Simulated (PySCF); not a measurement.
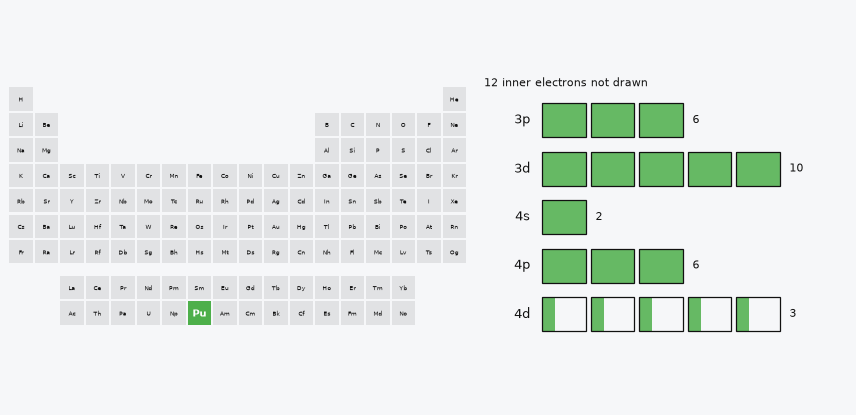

*Left, the place of plutonium in the periodic table; right, the outer shells of the nominal configuration: a box for each of the 2l + 1 orbitals, shaded by the share of the shell that is filled, with the electron count at the right.*

## Pu⁵⁵⁺: atomic calculation

System: Pu⁵⁵⁺, configuration 1s2 2s2 2p6 3s2 3p6 3d10 4s2 4p6 4d3, multiplicity 4.
Method: unrestricted HF, even-tempered 17s11p8d4f3g, non-relativistic, point nucleus (PySCF).

### Output (extracts)
```
damping factor = 0
level_shift factor = 0
DIIS = <class 'pyscf.scf.diis.CDIIS'>
diis_start_cycle = 1
diis_space = 10
diis_damp = 0
SCF conv_tol = 1e-09
SCF conv_tol_grad = None
number electrons alpha = 21  beta = 18
cycle= 1 E= -24705.3066132172  delta_E= -0.00784  |g|= 0.0498  |ddm|= 0.0251
cycle= 2 E= -24705.3066827097  delta_E= -6.95e-05  |g|= 0.00523  |ddm|= 0.00237
cycle= 3 E= -24705.3066834827  delta_E= -7.73e-07  |g|= 8.36e-05  |ddm|= 0.000279
cycle= 4 E= -24705.3066834827  delta_E= 3.64e-12  |g|= 9.12e-06  |ddm|= 2.93e-06
converged SCF energy = -24705.3066834827  <S^2> = 3.7503507  2S+1 = 4.0001753
```

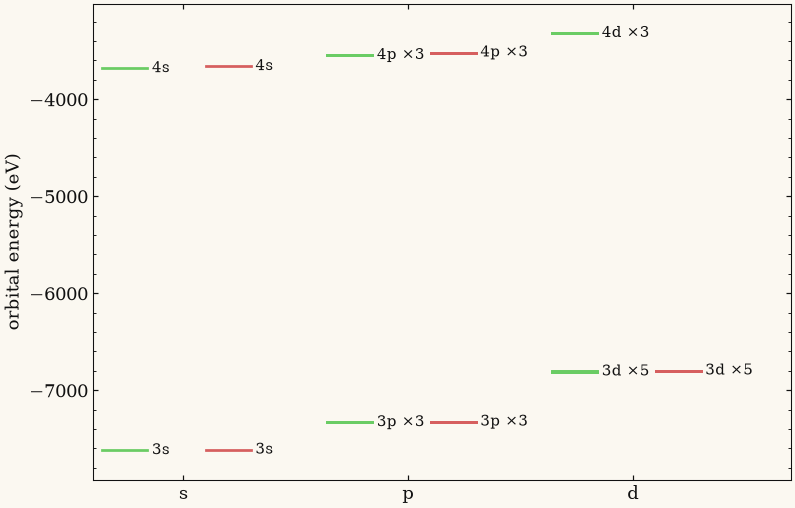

*Orbital energies of the mean field, from the top down to −7620 eV, by angular momentum, α spin at the left of each column and β at the right; ×n counts the orbitals under one label.*

The highest filled orbital is 4d α at −3320 eV, the lowest empty one d α at −3240 eV.

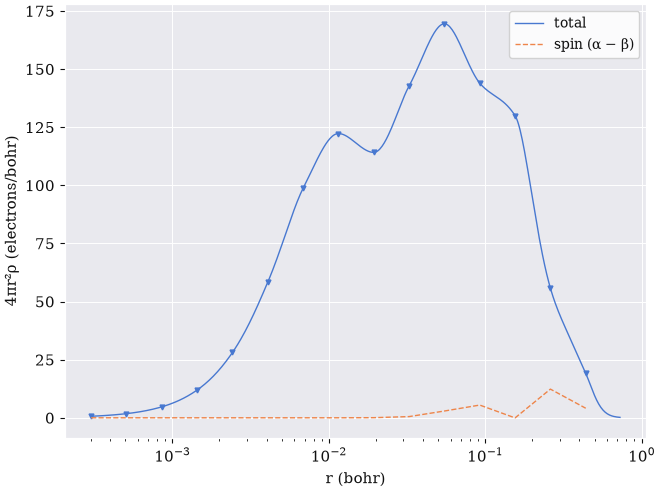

*Spherically averaged radial density 4πr²ρ of the mean field and its spin part; markers are the stored points, which are sparse, and the line is a monotone interpolation between them.*

The largest stored value is 169 electrons/bohr at r = 0.055 bohr. Root-mean-square radii of the shells: 3d 0.145, 3p 0.167, 3s 0.175, 4d 0.324, 4p 0.341, 4s 0.346 bohr.

### The input
```python
from pyscf import gto, scf, dft, mp, cc
mol = gto.M(atom="Pu 0 0 0", charge=55, spin=3, symmetry="D2h",
            basis=gto.etbs([(0, 17, 7.7, 2.5), (1, 11, 10, 2.5), (2, 8, 10, 2.5), (3, 4, 43, 2.7), (4, 3, 64, 2.7)]))
mf = scf.UHF(mol)
mf.irrep_nelec = {'Ag': (6, 6), 'B1g': (2, 1), 'B2g': (2, 1), 'B3g': (2, 1), 'B1u': (3, 3), 'B2u': (3, 3), 'B3u': (3, 3)}
mf.kernel()
```

The script is an equivalent of what the driver set up; the driver started from orbitals of its own, so the log can be shorter than this script's would be, and it computed the properties (radii, ⟨L²⟩, response) afterwards. It held the occupations shell by shell, which the script's counts by irreducible representation don't always enforce.

### Results in brief

```tsv
quantity	value
outcome	converged
total energy	−24705.3067 hartree
kinetic energy	24710.8570 hartree
−E/T (1 by the virial theorem at the basis-set limit)	0.9998
⟨S²⟩	3.750
⟨L²⟩	12.00
SCF iterations	4
hardware	1 CPU thread, shared host
CPU time	14 s (integrals apart)
```

### Notes

Relativity is left out, which matters for an atom this heavy.
